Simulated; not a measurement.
CH₂BO (charge +1)

```xyz
5

C     1.0285    1.4754    0.0603
B     0.0053    1.3629    1.1317
O    -0.0013    0.7561   -0.1558
H    -0.6608    1.4218    2.1111
H     1.8602    1.6454   -0.6428
```

Geometry: PBE0-D3(BJ)/def2-SVP.

Computed with isolated molecule in a Gaussian basis; Kohn-Sham density functional theory, functional PBE0.

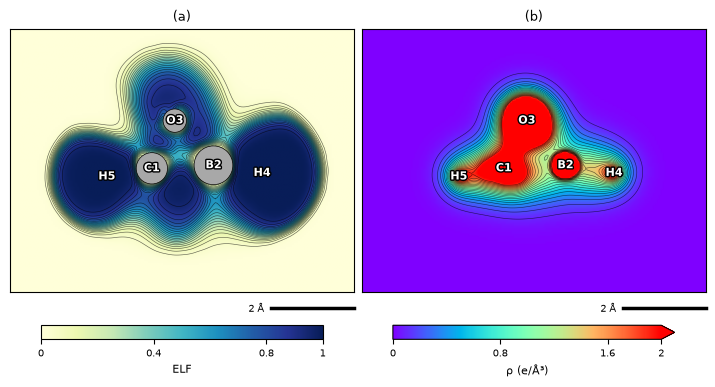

Figure 1. (a) electron localisation function; (b) total electron density on the molecular plane. Grey discs cover the atomic cores in the ELF map.

Question: Describe what can be read from this map.

Answer: The section cuts through C, B, O and H sites. C–O (1.27 Å): ρ at the midpoint is about 2.9 e/Å³; the ELF peaks at about 0.85 between the atoms: a short, strongly polar bond. B–O (1.42 Å): the density is about 1.8 e/Å³ at the midpoint; the ELF peaks at about 0.85 between the atoms (a shared but strongly polarised pair). C–B (1.49 Å): ρ at the midpoint is about 1.5 e/Å³; the ELF peaks at about 0.80 between the atoms, as expected for a covalent bond. C–H (1.10 Å): the density is about 2.2 e/Å³ at the midpoint; the ELF climbs to about 1 towards the hydrogen, as it does in any bond to H (a covalent bond by its length). B–H (1.19 Å): ρ at the midpoint is about 1.4 e/Å³; the ELF climbs to about 1 towards the hydrogen; an ordinary covalent bond to hydrogen. The ELF also peaks beside O3, away from the bonds: lone-pair regions.

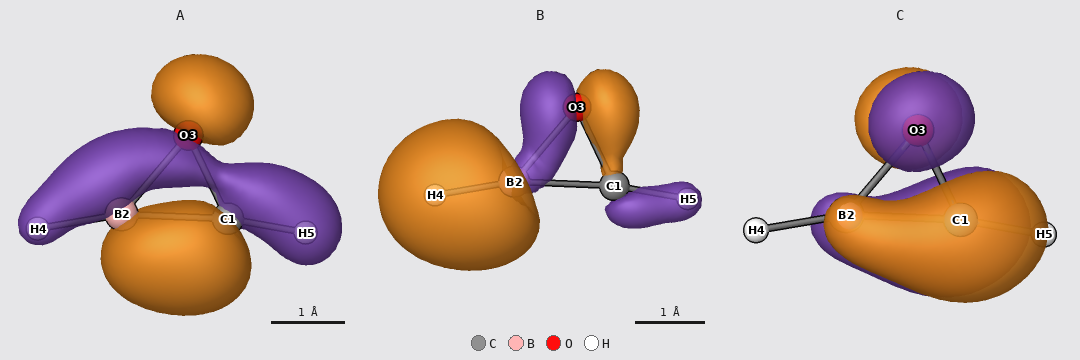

Figure 2. Three frontier orbitals at ±0.15 Å⁻³ᐟ² (orange and purple are the two phases), in no order.

Question: Which picture is the HOMO−1, the HOMO and the LUMO?

Answer: B is the HOMO−1 (−19.01 eV). Its weight (Hirshfeld) is mainly on B2 (about 45 %), H4 (about 40 %) and O3 (about 10 %); it is symmetric in the molecular plane (an in-plane orbital: σ, lone-pair or in-plane π type). A is the HOMO (−17.10 eV). It lies mainly on C1 (about 35 %), O3 (about 30 %) and B2 (about 25 %); it is symmetric in the molecular plane (an in-plane orbital: σ, lone-pair or in-plane π type). C is the LUMO (−10.38 eV). It lies mainly on C1 (about 50 %), O3 (about 30 %) and B2 (about 15 %); it changes sign across the molecular plane (π type); π-antibonding (a node) across C1–O3 and B2–O3.

Question: What is the HOMO–LUMO gap?

Answer: 6.72 eV between the orbital energies.

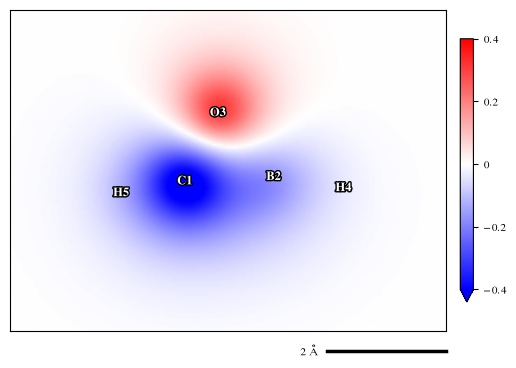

Figure 3. One frontier orbital on a plane 0.8 Å above the molecular plane (values in Å⁻³ᐟ²; the overall sign is arbitrary).

Question: Which orbital is it: HOMO or LUMO?

Answer: The LUMO, at −10.38 eV. By Hirshfeld shares it lies mainly on C1 (about 50 %), O3 (about 30 %) and B2 (about 15 %); it changes sign across the molecular plane (π type); π-antibonding (a node) across C1–O3 and B2–O3.

Cost: the run behind this (5 atoms in its input) took 5.4 s on one thread of AMD EPYC (Zen 3). The command was `dft run input.yaml --threads 1 --pin off --max-ram 2610MiB --events-out events.jsonl --progress --plain --runs-dir runs`. The host was shared, and the program was a development build.
